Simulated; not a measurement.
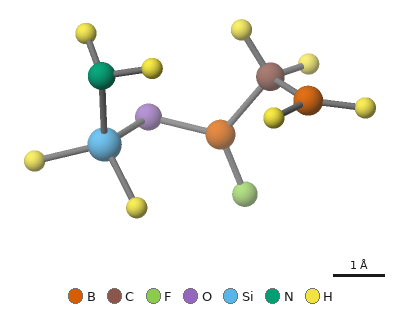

This is the input geometry for a relaxation of CH$_{8}$B$_{2}$FNOSi. The picture is a ball-and-stick view, seen from a free direction.

The run prepares the start of a later molecular dynamics calculation, from a guessed geometry.

The calculation used an electronic-structure code, RKS PBE/6-31G.

The input:
```yaml
crystal:
  periodic: [false, false, false]
  atoms:
    - { symbol: B, position_ang: [-0.8983, -2.0066, 0.4602] }
    - { symbol: C, position_ang: [0.2638, -1.5564, -0.4912] }
    - { symbol: B, position_ang: [-0.1314, -0.2421, -1.3306] }
    - { symbol: F, position_ang: [-1.1185, -0.2651, -2.2659] }
    - { symbol: O, position_ang: [0.7715, 0.9268, -1.2728] }
    - { symbol: Si, position_ang: [0.0943, 1.9943, -0.0627] }
    - { symbol: "N", position_ang: [0.8088, 1.5908, 1.5486] }
    - { symbol: H, position_ang: [-1.4372, -2.9918, 0.3039] }
    - { symbol: H, position_ang: [-1.3179, -1.2076, 1.3347] }
    - { symbol: H, position_ang: [0.484, -2.3803, -1.1735] }
    - { symbol: H, position_ang: [1.1564, -1.3665, 0.154] }
    - { symbol: H, position_ang: [0.4621, 3.3741, -0.3829] }
    - { symbol: H, position_ang: [-1.4245, 1.9085, -0.0255] }
    - { symbol: H, position_ang: [0.4471, 0.6323, 1.801] }
    - { symbol: H, position_ang: [1.818, 1.5389, 1.4321] }
basis:
  gaussian: { orbitals: "6-31G" }
hamiltonian:
  xc: pbe
relax:
  f_tol: 0.02
  max_steps: 40
scf:
  lower_state_search: "off"
```

Command:
```bash
dft run input.yaml --threads 2 --pin off --max-ram 3072MiB --backend cpu --events-out ev --progress --plain --runs-dir out
```

### Predict the outcome.

The largest move after the best rigid fit is that of O5, 1.04 Å. Largest moves by element: O 1.04 Å, F 0.97 Å, H 0.72 Å, B 0.29 Å, Si 0.21 Å, N 0.19 Å. Near-neighbour distances that change, for instance: B3–Si6 2.581 → 2.957 Å, B3–O5 1.478 → 1.362 Å, B1–H8 1.134 → 1.206 Å, Si6–N7 1.808 → 1.757 Å. Bond angles that change, for instance: B3–O5–Si6 105.8° → 142.5°, Si6–N7–H14 106.3° → 122.6°, Si6–N7–H15 107.5° → 122.6°. Among other motions, groups turn about B3–O5 by about 90°, O5–Si6 by about 75°, C2–B3 by about 40°. Over 14 geometry steps the energy falls by 1.323 eV. Largest force component: 3.2 eV/Å at the start, 0.018 eV/Å at the end.

Final geometry:

```xyz
15

B    -0.9011   -1.8902    0.3816
C     0.3232   -1.5914   -0.5294
B    -0.1692   -0.4494   -1.5324
F    -0.5390   -0.8216   -2.8164
O    -0.2668    0.8720   -1.2181
Si   -0.0435    2.0123    0.1004
N     0.9032    1.4484    1.4686
H    -1.6753   -2.7820    0.1348
H    -1.1406   -1.1804    1.3345
H     0.6525   -2.4587   -1.1252
H     1.1590   -1.1535    0.0495
H     0.7013    3.1601   -0.5229
H    -1.4404    2.3272    0.5633
H     0.5050    0.8833    2.2141
H     1.9100    1.5731    1.5269
```

The end point in the same view:

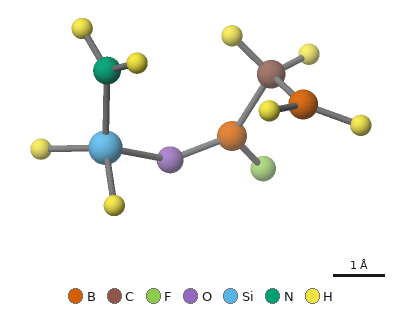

Limits of the set-up: the basis has no polarisation functions, which atoms past neon need.

The PBE/6-31G relaxation behind this (15 atoms in its input) needed 84 s of wall time on 2 threads of Arm Neoverse N1, with a peak memory of 0.21 GiB. The host was shared, and the program was a development build.
